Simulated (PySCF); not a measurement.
C₇H₁₂

Input

```
{"job": {"kind": "nmr", "xc": "PBE0", "basis": "pcSseg-1"}, "charge": 0, "multiplicity": 1}
C      1.506124    -2.306379     0.248676
C      1.108853    -1.096362    -0.047551
C      1.273875     0.106930    -0.871768
C      0.186318     0.021943     0.190611
C      0.370908     0.836957     1.453878
C     -1.250193    -0.128580    -0.281906
C     -1.835149     1.177376    -0.812069
H      1.021945    -2.886257     1.018773
H      2.333203    -2.775858    -0.261297
H      2.125531     0.747640    -0.688549
H      0.984642     0.062797    -1.912795
H      0.082531     1.874435     1.294063
H      1.412005     0.815044     1.768115
H     -0.237369     0.428097     2.259088
H     -1.861340    -0.494155     0.547369
H     -1.282663    -0.882622    -1.072061
H     -1.878576     1.930086    -0.029384
H     -2.844237     1.015030    -1.183887
H     -1.226213     1.563129    -1.626767
```

Run with:

```sh
OMP_NUM_THREADS=1 python probes_run.py task.json out
```

Geometry: GFN2-xTB.

Level of theory: PySCF, PBE0/pcSseg-1, SCF density, gas phase, non-relativistic.

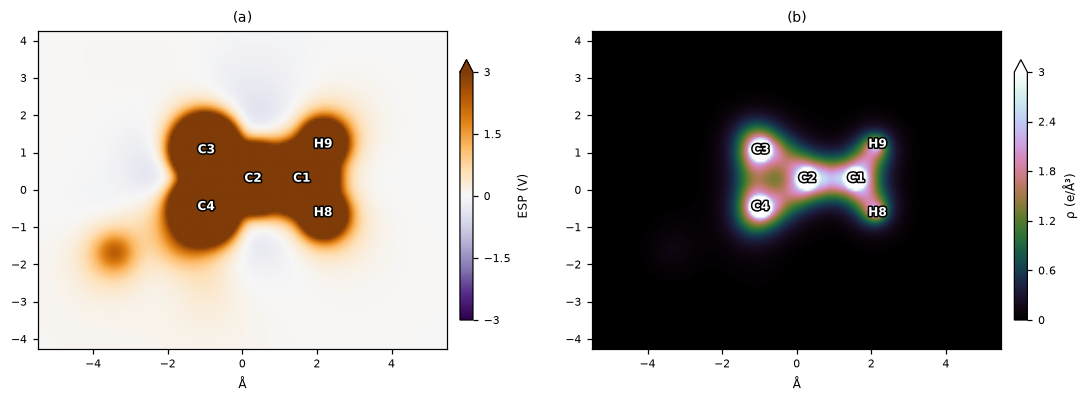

Figure 1. (a) molecular electrostatic potential; (b) total electron density on the plane of atoms C1, C2 and C3.

Interpret the plot.

Answer. Atoms in the plane: C and H.
C–C (1.31 Å): the density is about 2.3 e/Å³ at the midpoint.
C–H (1.08 Å): ρ at the midpoint is about 2 e/Å³.
C–C (1.47 Å): the density is about 1.7 e/Å³ at the midpoint.
C–C (1.52 Å): ρ at the midpoint is about 1.5 e/Å³.
In this plane, outside the dense part of the molecule, the potential is most negative (−0.4 V) near C3.

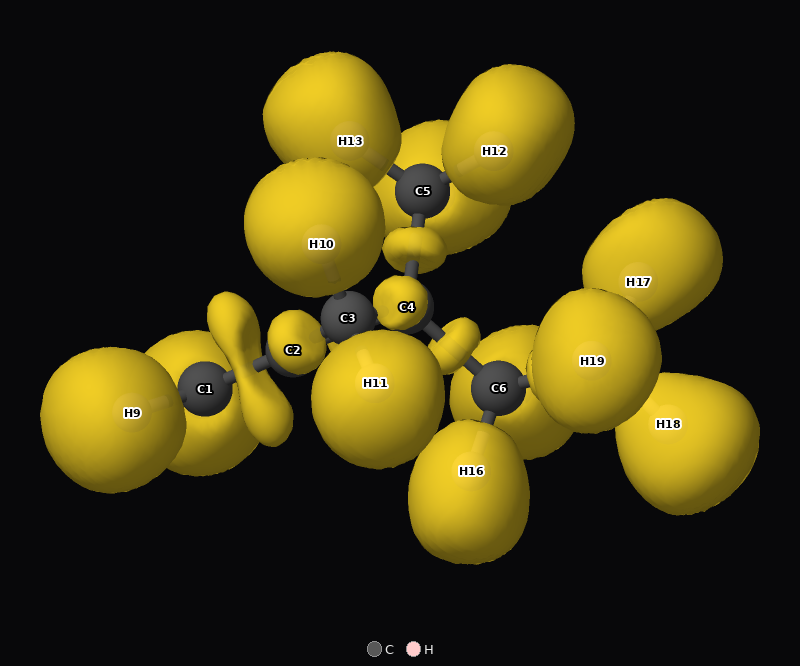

Figure 2. Isosurface of the electron localisation function at 0.85 (yellow), seen at a tilt. Only the valence region is drawn (cores and ρ < 0.01 e/Å³ removed).

Describe the localisation domains.

Answer. The surface consists of seven regions between bonded C–C atoms (shared pairs) and twelve regions around hydrogen nuclei. Along the contacts the grid gives the following. C–C (1.31 Å): the ELF peaks at about 0.90 between the atoms: a short, multiple covalent bond. C–H (1.08 Å): the ELF climbs to about 1 towards the hydrogen, as it does in any bond to H; a covalent bond by its length.

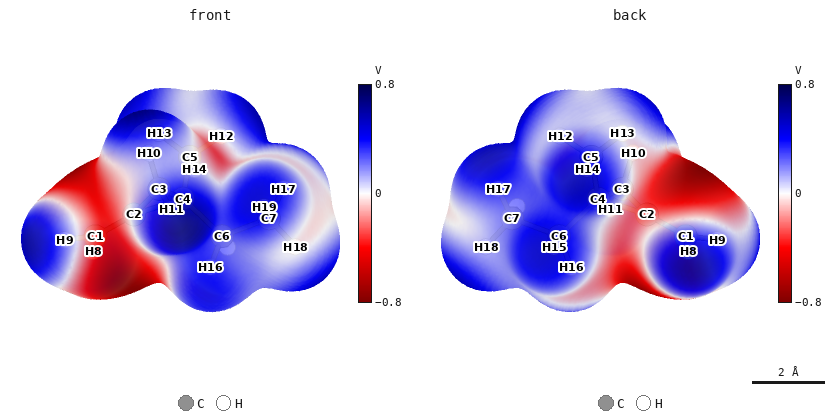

Figure 3. The electrostatic potential painted on the density surface at 0.002 e/bohr³, seen from the front and from behind; red is negative and blue positive.

Where is the surface potential most negative and most positive?

Answer. The most negative region (about −0.8 V) lies over the π face of C1 and C2, the most positive (about +0.7 V) over H10 and H11.

What dipole moment does the calculation give?

Answer. Its dipole moment is 0.52 D.

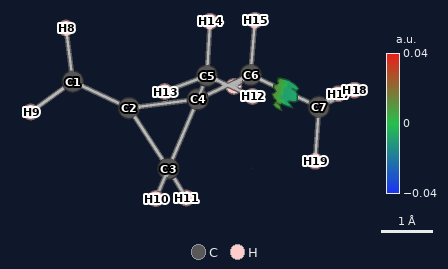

Figure 4. Non-covalent interaction (NCI) plot: the surface where the reduced density gradient is 0.5, for densities under 0.05 a.u., coloured by sign(λ₂)ρ; seen from one side.

Identify the weak interactions.

Answer. Between H12 and C5 on one side and H17 and C7 on the other: a weak contact, attractive (blue-green) on one side and crowded (olive to red) on the other.

The PBE0/pcSseg-1 NMR shielding run behind this (19 atoms in its input) took 31 s (wall time) on one thread of Arm Neoverse V1, with a peak memory of 0.82 GiB. The host was shared with other jobs, which can slow a run.
